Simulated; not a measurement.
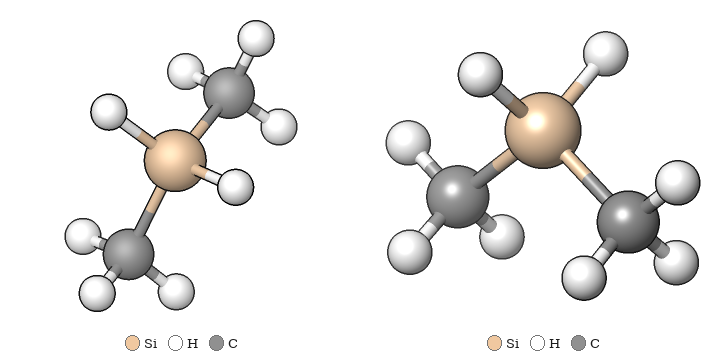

Both panels show the same species.

Computed geometry: PBE0-D4/def2-TZVP optimisation.

What does the picture show?

Formula C2H8Si. The point group is C2v. Coordination: 1 Si tetrahedral; 2 C tetrahedral.

The parts below concern this one geometry. Atoms keep their numbers from picture to picture.

**Shape**

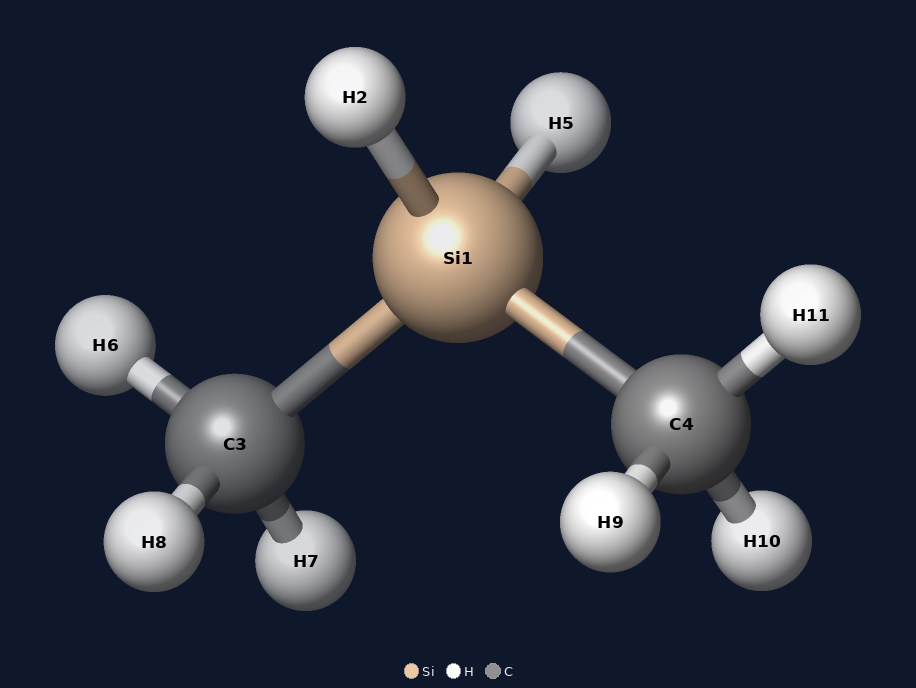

Atoms carry their numbers in the input.

Which atoms are bonded, and how long are the bonds?

| bond | length (Å) |
| --- | --- |
| Si1–H2 | 1.491 |
| Si1–C3 | 1.872 |
| Si1–C4 | 1.872 |
| Si1–H5 | 1.491 |
| C3–H6 | 1.092 |
| C3–H7 | 1.093 |
| C3–H8 | 1.093 |
| C4–H9 | 1.093 |
| C4–H10 | 1.093 |
| C4–H11 | 1.092 |

**Electronic properties**

Level of theory: RKS PBE0-D4/def2-TZVP.

What does the calculation give?

- dipole moment: 0.81 D
- harmonic zero-point energy: 236.2 kJ/mol
- dispersion correction: −14.0 kJ/mol

**Vibrations**

Harmonic vibrations computed with RKS PBE0-D4/def2-TZVP at a stationary point of the same level.

> How many vibrational modes are there, and where do they lie?

27 modes: 156, 173, 207, 461, 579, 637, 662, 734, 856, 877, 888, 920, 956, 1274, 1280, 1445, 1448, 1454, 1459, 2197, 2199, 3049, 3049, 3131, 3132, 3136, 3137 cm⁻¹.

**Charges**

The questions are on Mulliken charges. Level of theory: RKS PBE0-D4/def2-TZVP.

Give the Mulliken charges atom by atom.

```json
{"atom": "Si1", "value (e)": "0.24"}
{"atom": "H2", "value (e)": "−0.04"}
{"atom": "C3", "value (e)": "−0.50"}
{"atom": "C4", "value (e)": "−0.50"}
{"atom": "H5", "value (e)": "−0.04"}
{"atom": "H6", "value (e)": "0.14"}
{"atom": "H7", "value (e)": "0.14"}
{"atom": "H8", "value (e)": "0.14"}
{"atom": "H9", "value (e)": "0.14"}
{"atom": "H10", "value (e)": "0.14"}
{"atom": "H11", "value (e)": "0.14"}
```

Mulliken values depend strongly on the basis set and can even reverse the polarity of a bond.

Wall-clock times with 11 atoms in the input: PBE0-D4/def2-TZVP relaxation, 6.5 s; PBE0-D4/def2-TZVP vibrational analysis, 91 s. They ran on 8 threads of Intel Xeon at 2.5 GHz. Launch command: `dft run in.yaml --threads 8 --pin off --events-out ev --progress --plain --max-ram 19148MiB`. This isn't a like-for-like benchmark. The hosts were shared, and the program was a development build.
